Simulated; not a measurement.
# Single-point calculation of CaTaO$_{3}$

CaTaO$_{3}$ (P6/mmm, 5 atoms in the cell), computed with DFT PBE, scalar-relativistic, plane waves, PAW, spin-polarised.

The structure was made by a generator, so it may or may not be a known phase. Figures and captions count atoms from 1; the log counts them from 0 in places.

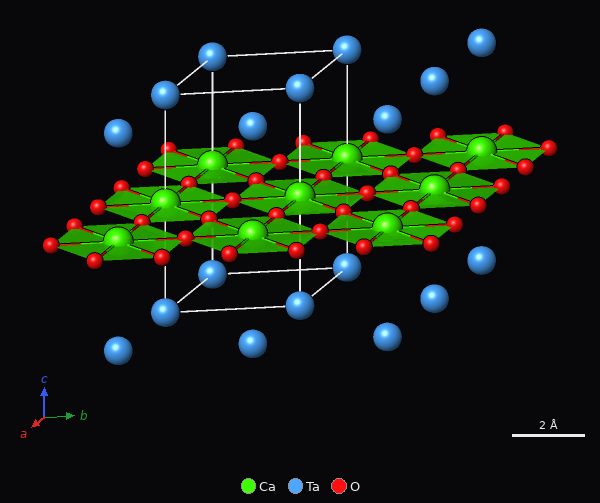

Fig. 1: The structure (polyhedral view of the cell of the calculation, repeated 2 × 2 × 1, seen slightly off an axis; polyhedra are completed across the faces of the cell). An atom can appear more than once, as a periodic image.

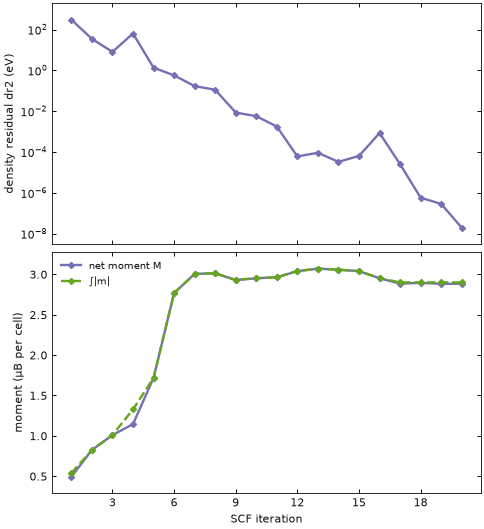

Fig. 2: Convergence of the self-consistent field: density residual dr2 and magnetic moment against the SCF iteration. The residual falls unevenly and jumps up by a factor of two or more 2 times on the way down. The net moment goes from 0.5 to 2.9 μB per cell.

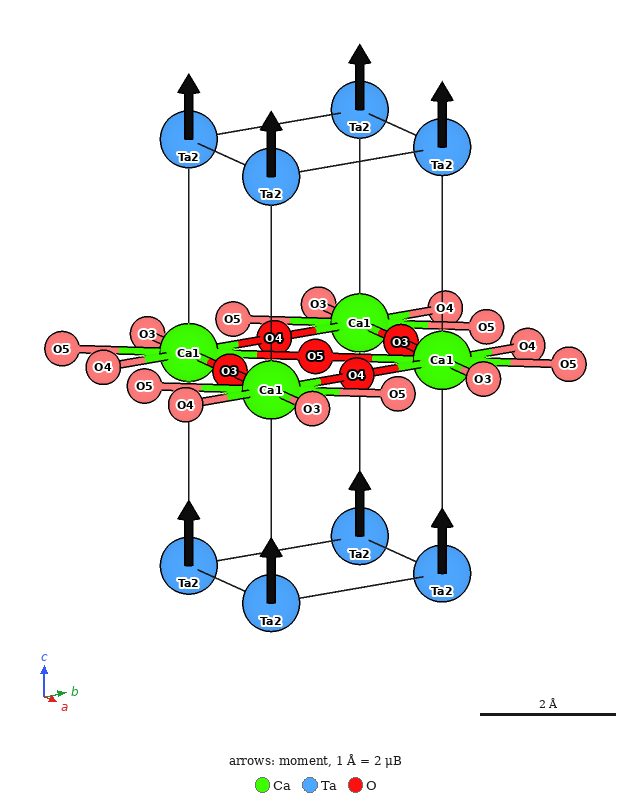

Fig. 3: Magnetic moments of the sites as black arrows (ball-and-stick view of the cell of the calculation, seen slightly off an axis; neighbours outside the cell are drawn fainter; atoms are numbered from 1 in the order of the input); small moments hardly show. The run is collinear, so the axis drawn is arbitrary. Site moments: Ta2 (1.99 μB). They are counted near the atoms and needn't add up to the moment of the cell.

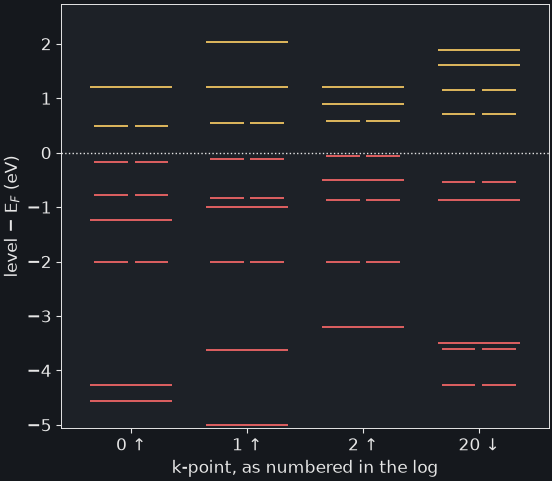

Fig. 4: Kohn–Sham levels near the Fermi level (dotted) at the few k-points that the log prints; levels within 0.02 eV of each other stand side by side. The system is metallic on the full mesh.

These pictures come from the run below.

**The input**
```yaml
crystal:
  lattice:
    - [3.83222355, 0.0, 0.0]
    - [-1.91611178, 3.31880295, 0.0]
    - [0.0, 0.0, 6.39560676]
  atoms:
    - { symbol: Ca, position: [0.0, 0.0, 0.5] }
    - { symbol: Ta, position: [0.0, 0.0, 0.0], spin: 1.0 }
    - { symbol: O, position: [0.5, 0.0, 0.5] }
    - { symbol: O, position: [0.0, 0.5, 0.5] }
    - { symbol: O, position: [0.5, 0.5, 0.5] }
basis:
  ecutwfc: 420
kpoints:
  mp_grid: { grid: [6, 6, 4] }
hamiltonian:
  xc: pbe
scf:
  occupations: { method: gaussian, width: 0.1 }
  lower_state_search: "off"
output:
  forces: true
  stress: true
  eigenvalues: true
  populations: true
magnetization:
  spin_polarized: true
```

Launch command:
```bash
dft run input.yaml --threads 1 --pin off --max-ram 2560MiB --backend cpu --events-out ev --progress --plain --runs-dir out
```

**What the program printed**
```
Engine: dft, aarch64-unknown-linux-gnu
Pseudopotentials: kind: paw
Pseudopotential: Ca, paw, valence charge 10, recommended cutoff 420 eV (normal), Ca.paw
Pseudopotential: Ta, paw, valence charge 13, recommended cutoff 420 eV (normal), Ta.paw
Pseudopotential: O, paw, valence charge 6, recommended cutoff 420 eV (normal), O.paw
Functional definition: PBE
  parameter kappa = 0.804
  parameter beta = 0.06672455060314922
  exchange = pbe_x(kappa = kappa, mu = beta*pi^2/3)
  correlation = pbe_c(beta = beta)
Crystal: 5 atoms, lattice volume = 81.342 Å³
Basis set: ecut = 420 eV, 1605 PW (Γ), exchange–correlation on 54×54×90 points (8 copies of the dense FFT grid, shifted against one another)
Bands: 26, of which v1, the nominal top of the filled ones, is band 21 counted from 1 (20 counted from 0)
Symmetry: 24 space group operations
Space group: P6/mmm (ITA 191), of the structure as read, at distance tolerance 4.3e-5 Å
Magnetic group: BNS 191.233 (UNI 1463), of the structure as read, at distance tolerance 4.3e-5 Å
k-points: 21 of 144
Non-local potential: Ca, projectors of the file, l = 0: 3, l = 1: 2, l = 2: 2
Non-local potential: Ta, projectors of the file, l = 0: 3, l = 1: 2, l = 2: 2, l = 3: 1
Non-local potential: O, projectors of the file, l = 0: 2, l = 1: 2, l = 2: 1
PAW form: soft (Blöchl's): semilocal exchange-correlation on the pseudo side does not see the compensation charge
PAW one-centre angular grid: Ca, 110 points (default); XC on 64 Gauss nodes
PAW one-centre angular grid: Ta, 590 points (default); XC on 64 Gauss nodes
PAW one-centre angular grid: O, 110 points (default); XC on 64 Gauss nodes
Initial density: superposition of atomic densities (chi_scale 0.1, normalization cell, long waves kept (reshape's long-wave potential 0.79 eV rms))
Starting moments: Σ|m| = 1 μB on 1 of 5 sites
Initial wavefunctions: pseudopotential atomic-orbital guess
Functional: x = pbe(κ = 0.804, μ = 0.2195149727645171), c = pbe(β = 0.06672455060314922)
SCF iter   1: F=—  HF=-13450.862469 eV  |F-HF|=—  |Δ(HF+E_count)|=         —  Δρ=1.80e-1 (↑1.67e-1 ↓1.80e-1)  dr2=3.08e2  dr2_m=1.58e-1  M=0.494 μB ∫|m|=0.539 μB  β_m=0.30  ethr=3.10e-3  ⟨swp⟩=6.8  Hψ=5358  notcnv=0
preconditioner: auto → Kerker (q_TF=auto, 2.434 Å⁻¹)  [metal: Δε(μ)=0.008 eV  Ē_g=9.836 eV  σ=0.100 eV  W_gap=0.05  n_scr=22 (ndim 8)  ℏωp=22.9 eV  f_vac=0.000  D(μ)=6.78/eV (n_scr^D=84)]
spin=Collinear: Kerker preconditioning applied to the charge; magnetization (m = ρ↑ − ρ↓) channel mixes plain (no charge-response kernel on spin).
SCF iter   2: F=—  HF=-13439.051895 eV  |F-HF|=—  |Δ(HF+E_count)|=    1.18e1  Δρ=8.50e-2 (↑8.50e-2 ↓8.04e-2)  dr2=3.49e1  dr2_m=9.00e-2  M=0.824 μB ∫|m|=0.824 μB  β_m=0.30  ethr=3.10e-3  ⟨swp⟩=3.6  Hψ=3079  notcnv=0  defer=30
SCF iter   3: F=—  HF=-13436.008604 eV  |F-HF|=—  |Δ(HF+E_count)|=    3.04e0  Δρ=4.55e-2 (↑4.55e-2 ↓4.42e-2)  dr2=8.08e0  dr2_m=3.38e-2  M=1.010 μB ∫|m|=1.010 μB  β_m=1.00  ethr=3.10e-3  ⟨swp⟩=2.7  Hψ=2248  notcnv=0  defer=16
SCF iter   4: F=—  HF=-13436.994501 eV  |F-HF|=—  |Δ(HF+E_count)|=   9.86e-1  Δρ=8.66e-2 (↑8.66e-2 ↓7.68e-2)  dr2=6.41e1  dr2_m=4.83e-2  M=1.145 μB ∫|m|=1.327 μB  β_m=1.00  ethr=3.10e-3  ⟨swp⟩=3.0  Hψ=2526  notcnv=0  defer=13
SCF iter   5: F=—  HF=-13434.682003 eV  |F-HF|=—  |Δ(HF+E_count)|=    2.31e0  Δρ=1.69e-2 (↑1.61e-2 ↓1.69e-2)  dr2=1.36e0  dr2_m=4.91e-2  M=1.717 μB ∫|m|=1.717 μB  β_m=1.00  ethr=3.10e-3  ⟨swp⟩=2.2  Hψ=2179  notcnv=0  defer=12
SCF iter   6: F=—  HF=-13434.794226 eV  |F-HF|=—  |Δ(HF+E_count)|=   1.12e-1  Δρ=2.06e-2 (↑2.06e-2 ↓1.42e-2)  dr2=5.70e-1  dr2_m=1.54e-1  M=2.768 μB ∫|m|=2.768 μB  β_m=1.00  ethr=3.10e-3  ⟨swp⟩=2.0  Hψ=1563  notcnv=0  defer=16
SCF iter   7: F=—  HF=-13435.002079 eV  |F-HF|=—  |Δ(HF+E_count)|=   2.08e-1  Δρ=8.29e-3 (↑8.29e-3 ↓5.31e-3)  dr2=1.70e-1  dr2_m=1.31e-2  M=3.006 μB ∫|m|=3.006 μB  β_m=1.00  ethr=1.39e-3  ⟨swp⟩=1.9  Hψ=1282  notcnv=0  defer=18
SCF iter   8: F=—  HF=-13435.009109 eV  |F-HF|=—  |Δ(HF+E_count)|=   7.03e-3  Δρ=3.61e-3 (↑3.61e-3 ↓3.05e-3)  dr2=1.12e-1  dr2_m=4.70e-4  M=3.013 μB ∫|m|=3.014 μB  β_m=0.30  ethr=4.14e-4  ⟨swp⟩=1.6  Hψ=1366  notcnv=0  defer=19
Mixer restart at iter 8: flushing history
spin-set hold released at iteration 8 (site moments contracting): the magnetisation degrees of freedom join the quasi-Newton model from the next iteration; the mixer history was flushed
SCF iter   9: F=—  HF=-13435.008793 eV  |F-HF|=—  |Δ(HF+E_count)|=   3.16e-4  Δρ=2.25e-3 (↑2.25e-3 ↓1.98e-3)  dr2=8.58e-3  dr2_m=1.33e-3  M=2.930 μB ∫|m|=2.931 μB  β_m=0.31  ethr=2.74e-4  ⟨swp⟩=1.0  Hψ=1109  notcnv=0  defer=19
SCF iter  10: F=—  HF=-13435.010503 eV  |F-HF|=—  |Δ(HF+E_count)|=   1.71e-3  Δρ=1.29e-3 (↑1.18e-3 ↓1.29e-3)  dr2=5.71e-3  dr2_m=4.73e-4  M=2.952 μB ∫|m|=2.953 μB  β_m=0.32  ethr=2.09e-5  ⟨swp⟩=1.3  Hψ=1180  notcnv=0  defer=19
SCF iter  11: F=—  HF=-13435.012423 eV  |F-HF|=—  |Δ(HF+E_count)|=   1.92e-3  Δρ=9.49e-4 (↑9.49e-4 ↓7.43e-4)  dr2=1.77e-3  dr2_m=3.39e-4  M=2.964 μB ∫|m|=2.964 μB  β_m=0.62  ethr=1.39e-5  ⟨swp⟩=1.1  Hψ=1067  notcnv=0  defer=19
SCF iter  12: F=—  HF=-13435.013680 eV  |F-HF|=—  |Δ(HF+E_count)|=   1.26e-3  Δρ=1.15e-3 (↑1.14e-3 ↓1.15e-3)  dr2=6.09e-5  dr2_m=9.69e-4  M=3.040 μB ∫|m|=3.040 μB  β_m=0.89  ethr=4.31e-6  ⟨swp⟩=2.0  Hψ=1552  notcnv=0  defer=19
SCF iter  13: F=—  HF=-13435.014137 eV  |F-HF|=—  |Δ(HF+E_count)|=   4.58e-4  Δρ=1.35e-3 (↑1.25e-3 ↓1.35e-3)  dr2=9.20e-5  dr2_m=1.26e-3  M=3.071 μB ∫|m|=3.072 μB  β_m=0.89  ethr=1.49e-7  ⟨swp⟩=2.0  Hψ=1683  notcnv=0  defer=19
SCF iter  14: F=—  HF=-13435.013934 eV  |F-HF|=—  |Δ(HF+E_count)|=   2.03e-4  Δρ=1.25e-3 (↑1.23e-3 ↓1.25e-3)  dr2=3.31e-5  dr2_m=1.14e-3  M=3.058 μB ∫|m|=3.058 μB  β_m=0.09  ethr=1.49e-7  ⟨swp⟩=1.5  Hψ=1184  notcnv=0  defer=19
SCF iter  15: F=—  HF=-13435.013660 eV  |F-HF|=—  |Δ(HF+E_count)|=   2.74e-4  Δρ=1.18e-3 (↑1.11e-3 ↓1.18e-3)  dr2=6.42e-5  dr2_m=9.68e-4  M=3.040 μB ∫|m|=3.040 μB  β_m=0.40  ethr=8.08e-8  ⟨swp⟩=2.0  Hψ=1648  notcnv=0  defer=19
SCF iter  16: F=—  HF=-13435.012853 eV  |F-HF|=—  |Δ(HF+E_count)|=   8.07e-4  Δρ=7.17e-4 (↑4.47e-4 ↓7.17e-4)  dr2=8.55e-4  dr2_m=2.01e-4  M=2.952 μB ∫|m|=2.953 μB  β_m=0.88  ethr=8.08e-8  ⟨swp⟩=3.2  Hψ=2247  notcnv=0  defer=19
SCF iter  17: F=—  HF=-13435.012643 eV  |F-HF|=—  |Δ(HF+E_count)|=   2.10e-4  Δρ=8.52e-5 (↑5.77e-5 ↓8.52e-5)  dr2=2.53e-5  dr2_m=8.36e-7  M=2.885 μB ∫|m|=2.901 μB  β_m=0.94  ethr=8.08e-8  ⟨swp⟩=2.0  Hψ=1901  notcnv=0  defer=19
SCF iter  18: F=—  HF=-13435.012637 eV  |F-HF|=—  |Δ(HF+E_count)|=   5.82e-6  Δρ=9.77e-5 (↑9.03e-5 ↓9.77e-5)  dr2=5.77e-7  dr2_m=6.40e-6  M=2.895 μB ∫|m|=2.900 μB  β_m=0.97  ethr=6.16e-8  ⟨swp⟩=2.1  Hψ=1609  notcnv=0  defer=20
SCF iter  19: F=—  HF=-13435.012631 eV  |F-HF|=—  |Δ(HF+E_count)|=   5.43e-6  Δρ=1.31e-5 (↑1.31e-5 ↓8.23e-6)  dr2=2.87e-7  dr2_m=6.41e-8  M=2.883 μB ∫|m|=2.901 μB  β_m=0.99  ethr=1.41e-9  ⟨swp⟩=2.9  Hψ=1874  notcnv=0  defer=20
SCF iter  20: F=-13435.012631 eV  HF=-13435.012631 eV  |F-HF|=5.44e-9  |Δ(HF+E_count)|=   1.25e-8  Δρ=1.93e-6 (↑1.60e-6 ↓1.93e-6)  dr2=1.95e-8  dr2_m=4.30e-10  M=2.884 μB ∫|m|=2.900 μB  ethr=2.44e-10  ⟨swp⟩=4.4  Hψ=4160  notcnv=0
SCF 1 converged in 20 iterations: F = -13435.012631 eV  dr2 = 1.95e-8
  greatest PAW one-centre occupation: 0.999 electrons in one spin orbital (limit 2), on the Ta atom at site 1 (counted from 0), in its partial waves of l = 0
SCF converged after 20 iterations
Magnetization: 2.8838 μB (21.9419 up, 19.0581 down)
Absolute magnetization: 2.9013 μB (∫|ρ↑−ρ↓|, with the PAW one-centre terms)
Spin contamination: 0.1073 ħ² per cell (⟨S²⟩ above its minimum at these occupations)
Per-site moments (μB) at R_I (Å): [(0.014149338993477843, 0.7903961075112761), (1.9946455852499296, 1.31909389425), (-0.0009761223338363491, 0.7903961075112761), (-0.0009761223338361069, 0.7903961075112761), (-0.0009761223338361427, 0.7903961075112761)]
Free energy (F): -13435.012631 eV
Harris-Foulkes:  -13435.012631 eV  (|F-HF|=5.44e-9)
Internal energy: -13434.987998 eV  (E = F + TS)
E sigma→0 (E₀):  -13435.000315 eV
Entropy (-TS):   -0.024633 eV (-4.927 meV/atom)
Fermi energy:    7.269000 eV
--- Per-component energies (eV) ---
  E_band       = -380.225028
  E_kinetic    = 1182.372896
  E_local      = -3699.449440  (includes V_loc(G=0)·N_el)
  E_nonlocal   = 227.221772
  E_hartree    = 1424.236886
  E_xc         = -576.927440
  E_vxc        = -657.872179  (∫ρ·V_xc dr)
  E_paw        = -9726.991473  (= ΣΔE_a)
  E_vpaw       = -280.986265  (= ΣTr[D̂ρ^β])
  E_aug_tail   = 0.006895  (compensation charges beyond the density's cutoff)
  E_ewald      = -2265.458093
  E_smearing   = -0.024633  (= −TS)
  E_closure    = -0.000000  (closes the sum)
  Σ components = -13435.012631   (vs F -13435.012631, Δ=0.00e0)
--- Forces (eV/Å), atoms counted from 1 ---
  atom   1  Ca    -0.00000000     0.00000000     0.00000000
  atom   2  Ta     0.00000000     0.00000000     0.00000000
  atom   3  O      0.00000000     0.00000000     0.00000000
  atom   4  O      0.00000000     0.00000000     0.00000000
  atom   5  O      0.00000000    -0.00000000     0.00000000
  max |Σ_I F_I| component: 2.65e-30 eV/Å
--- Stress (GPa, compression-positive) ---
       53.701716      -0.000000       0.000000
       -0.000000      53.701716       0.000000
        0.000000       0.000000       5.512535
  P = ⅓ Tr σ = 37.6387 GPa (376.387 kbar)
--- Band table (eV; the first three rows and the last of 42) ---
  k-point 0 ↑: bands = ["-62.0314", "-28.9971", "-28.6842", "-28.5090", "-28.5090", "-13.0976", "-11.2584", "-11.2584", "-10.2407", "-8.6110", "-8.6110", "-1.0342", "2.6995", "3.0101", "5.2568", "5.2568", "6.0402", "6.4928", "6.4928", "7.1012", "7.1012", "7.7670", "7.7670", "8.4788", "10.2800", "10.9927"]
  k-point 1 ↑: bands = ["-62.0314", "-29.0040", "-28.6768", "-28.5090", "-28.5090", "-13.0974", "-11.2585", "-11.2585", "-10.2497", "-8.6109", "-8.6109", "-1.0341", "2.2744", "3.6499", "5.2544", "5.2544", "6.2736", "6.4429", "6.4429", "7.1610", "7.1610", "7.8072", "7.8072", "8.4792", "9.2932", "10.9937"]
  k-point 2 ↑: bands = ["-62.0314", "-29.0106", "-28.6697", "-28.5090", "-28.5090", "-13.0972", "-11.2586", "-11.2586", "-10.2587", "-8.6109", "-8.6109", "-1.0343", "2.0871", "4.0651", "5.2517", "5.2517", "6.3999", "6.3999", "6.7735", "7.2137", "7.2137", "7.8486", "7.8486", "8.1585", "8.4789", "10.9942"]
  k-point 20 ↓: bands = ["-61.1862", "-28.8618", "-27.4657", "-27.4657", "-27.3184", "-14.2754", "-14.2754", "-10.0834", "-8.3636", "-7.0308", "-7.0308", "3.0027", "3.0027", "3.6550", "3.6550", "3.7728", "6.3984", "6.7288", "6.7288", "7.9726", "7.9726", "8.4238", "8.4238", "8.8715", "9.1638", "10.0478"]
--- Löwdin populations: 5 sites ---
  site symbol       q [e]    m [muB]
     0     Ca      8.2631     0.0393
     1     Ta     12.6558     2.7675
     2      O      6.5228    -0.0011
     3      O      6.5228    -0.0011
     4      O      6.5228    -0.0011
  spilling = 0.012507 (of n_electrons = 41.000000)
```

**Results in brief**

```json
{"quantity": "outcome", "value": "converged"}
{"quantity": "space group (tolerance 0.01 Å)", "value": "P6/mmm (191)"}
{"quantity": "electrons treated", "value": "41"}
{"quantity": "free energy", "value": "−13435.0126 eV"}
{"quantity": "Fermi energy", "value": "7.269 eV"}
{"quantity": "gap on the k-point mesh", "value": "none (metallic)"}
{"quantity": "net moment of the cell", "value": "2.88 μB"}
{"quantity": "integrated absolute moment", "value": "2.90 μB"}
{"quantity": "pressure", "value": "37.64 GPa"}
{"quantity": "largest force (length of the vector)", "value": "under 0.001 eV/Å"}
{"quantity": "hardware", "value": "1 thread of Arm Neoverse V2, 24 GiB of memory available, shared host"}
{"quantity": "wall time", "value": "9.6 s"}
{"quantity": "peak memory", "value": "0.38 GiB"}
```

**Remarks**

Spin–orbit coupling is left out, which matters for Ta.
